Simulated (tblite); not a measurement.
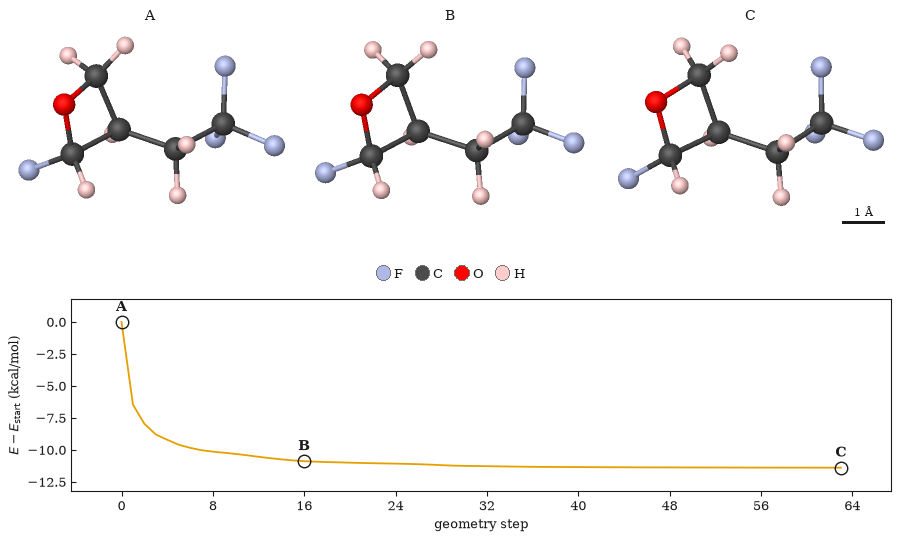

Frames of a relaxation of C5H6F4O, marked on the history of the run. A ball-and-stick model, seen at a tilt.

Computed with tblite, GFN2-xTB geometry optimisation, gas phase. 

### Describe the path.

Over 63 geometry steps the energy falls by 11.4 kcal/mol. The atom that moves furthest after the best rigid fit is an H atom (0.39 Å). Largest moves by element: H 0.39 Å, O 0.29 Å, F 0.22 Å, C 0.09 Å. Near-neighbour distances that change, for instance: C–C 1.473 → 1.521 Å, C–F 1.387 → 1.340 Å, C–O 1.391 → 1.437 Å, C–C 1.500 → 1.539 Å. Bond angles that change, for instance: C–C–H 109.1° → 115.7°, C–C–H 113.3° → 118.8°, F–C–H 111.2° → 106.1°. From step 0 to 16: an H atom moves most (0.18 Å), energy −10.9 kcal/mol. From step 16 to 63: an H atom moves most (0.23 Å), energy −0.51 kcal/mol.

Cost: the GFN2-xTB geometry optimisation behind this (16 atoms in its input) took 0.32 s of wall time on one thread of Intel Xeon Platinum 8488C, with a peak memory of 0.18 GiB. The host was shared with other jobs, which can slow a run.
